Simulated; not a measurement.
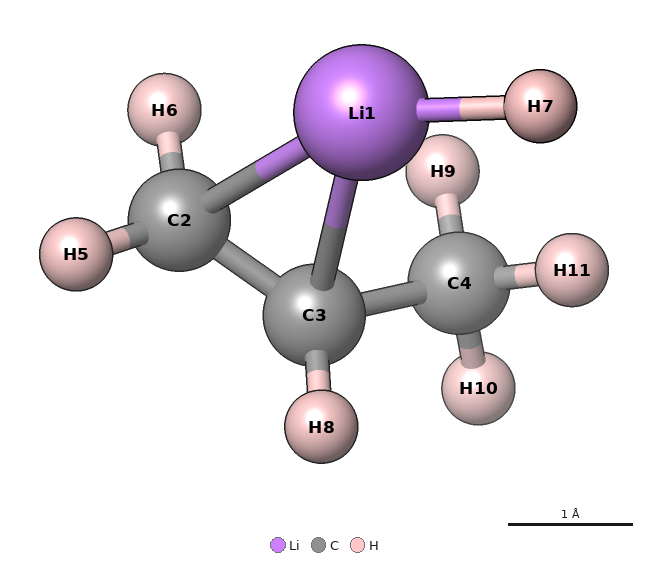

Orthographic view. Depth is shown by fading: the farther an atom, the more it takes the colour of the background. Computed geometry: PBE0-D4/def2-TZVP optimisation. No frequency run is at hand to confirm it as a minimum.

Write a Z-matrix (Å, degrees) in the order of the atom numbers, with these reference atoms: 2 to 1; 3 to 2, 1; 4 to 3, 2, 1; 5 to 2, 3, 4; 6 to 2, 5, 3; 7 to 1, 2, 5; 8 to 3, 2, 5; 9 to 4, 3, 8; 10 to 4, 9, 3; 11 to 4, 9, 10.

```
Li 
C    1   2.399
C    2   1.334   1    76.0
C    3   1.487   2   125.6   1   -91.0
H    2   1.086   3   121.4   4   177.5
H    2   1.087   5   117.1   3   175.7
H    1   1.613   2   151.0   5   128.5
H    3   1.089   2   118.4   5    -2.5
H    4   1.091   3   112.0   8   178.9
H    4   1.094   9   108.7   3   121.7
H    4   1.094   9   108.8  10   116.3
```

Time and hardware: the PBE0-D4/def2-TZVP run behind this (11 atoms in its input) took 22 s on 2 threads of AMD EPYC 7B13. The host was shared with other jobs. The program was a development build.
